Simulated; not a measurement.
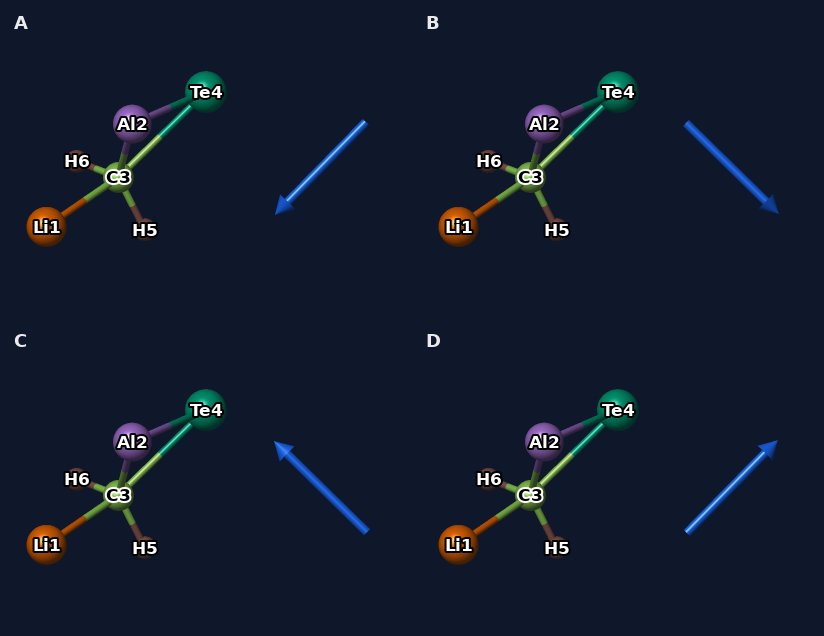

The same molecule four times, each with an arrow. The computed structure is the end point of a PBE-D4/def2-SVP optimisation. No frequency run is at hand to confirm it as a minimum. Level of theory: RKS PBE-D4/def2-SVP, core potentials on Te.

**Which arrow points along the dipole moment, from the negative to the positive end?**

A. The dipole moment is 6.66 D; it points from the side of Te4 to the side of Li1 (the outermost atoms at the two ends).

The run behind this (6 atoms in its input) took 22 s on 2 threads of Arm Neoverse N1. The host was shared, and the program was a development build.
